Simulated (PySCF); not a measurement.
## Electronic structure of C5H11NSi (SMILES C=N[SiH2]CC(=C)C) in real space

```yaml
atoms:
  - { symbol: C, position_ang: [3.6994, -0.0125, 0.4793] }
  - { symbol: N, position_ang: [2.6062, 0.3203, -0.0178] }
  - { symbol: Si, position_ang: [1.1148, -0.4782, -0.3360] }
  - { symbol: C, position_ang: [-0.1413, 0.5153, 0.7039] }
  - { symbol: C, position_ang: [-1.5430, 0.0924, 0.4233] }
  - { symbol: C, position_ang: [-2.2197, -0.7062, 1.2354] }
  - { symbol: C, position_ang: [-2.1324, 0.6141, -0.8511] }
  - { symbol: H, position_ang: [3.9434, -1.0161, 0.8406] }
  - { symbol: H, position_ang: [4.4907, 0.7282, 0.5734] }
  - { symbol: H, position_ang: [0.9958, -1.9077, -0.0174] }
  - { symbol: H, position_ang: [0.9576, -0.2590, -1.7748] }
  - { symbol: H, position_ang: [0.0830, 0.3809, 1.7626] }
  - { symbol: H, position_ang: [-0.0189, 1.5740, 0.4738] }
  - { symbol: H, position_ang: [-3.2275, -1.0190, 1.0208] }
  - { symbol: H, position_ang: [-1.7937, -1.0774, 2.1524] }
  - { symbol: H, position_ang: [-2.1422, 1.7039, -0.8439] }
  - { symbol: H, position_ang: [-1.5304, 0.2949, -1.7007] }
  - { symbol: H, position_ang: [-3.1506, 0.2585, -0.9887] }
```

Geometry: GFN2-xTB.

These are results of PySCF, PBE0/pcSseg-1, SCF density, gas phase, non-relativistic, not measurements.

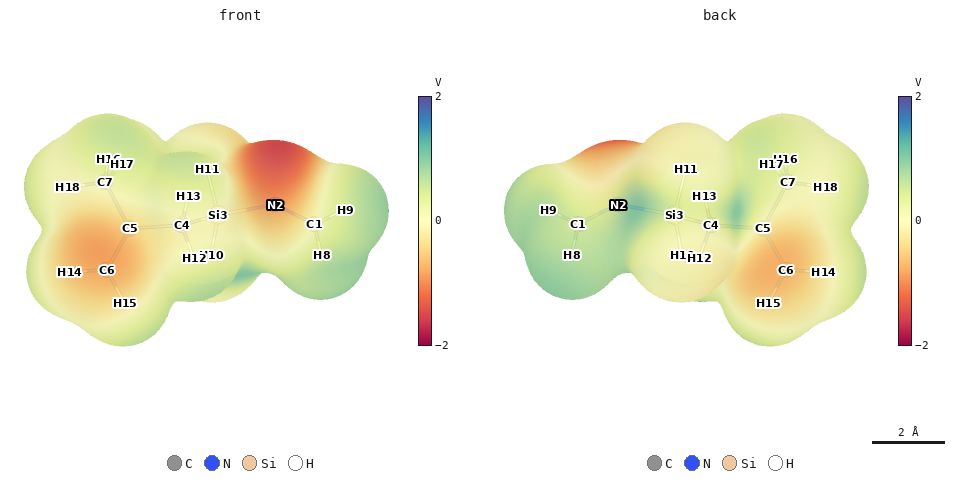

Figure 1. The molecular electrostatic potential painted on the density surface at 0.002 e/bohr³, seen from the front and from behind; red is negative and blue positive.

**Which sites attract a positive test charge, and which a negative one?**

A positive charge is drawn to the negative regions and a negative charge to the positive ones. The most negative region (about −1.5 V) lies over N2, the most positive (about +1.0 V) over Si3. N2 is a likely acceptor of a hydrogen bond.

**How polar is the molecule by this calculation?**

Its dipole moment is 1.17 D.

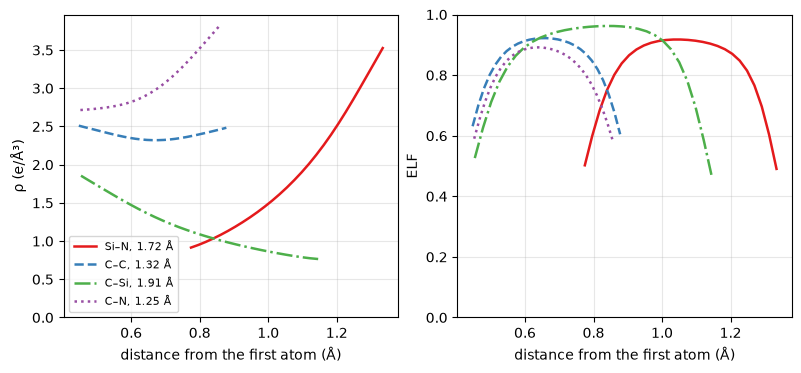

Figure 2. Electron density and ELF along straight lines between neighbouring atoms. The curves leave out the atomic cores.

**What kind of bonding do the profiles show?**

Si–N (1.72 Å): ρ is about 1.1 e/Å³ halfway; the ELF peaks at about 0.90 between the atoms, as expected for a shared but strongly polarised pair.
C–C (1.32 Å): ρ at the midpoint is about 2.3 e/Å³; the ELF peaks at about 0.90 between the atoms: a multiple bond.
C–Si (1.91 Å): ρ is about 0.91 e/Å³ halfway; the ELF peaks at about 0.95 between the atoms, as expected for a covalent bond.
C–N (1.25 Å): ρ is about 2.9 e/Å³ halfway; the ELF peaks at about 0.90 between the atoms; a short, multiple covalent bond.

Timing: the PBE0/pcSseg-1 NMR shielding run behind this (18 atoms in its input) needed 90 s on one thread of Intel Xeon at 2.5 GHz, with a peak memory of 0.82 GiB. The host was shared, so the time is rough.
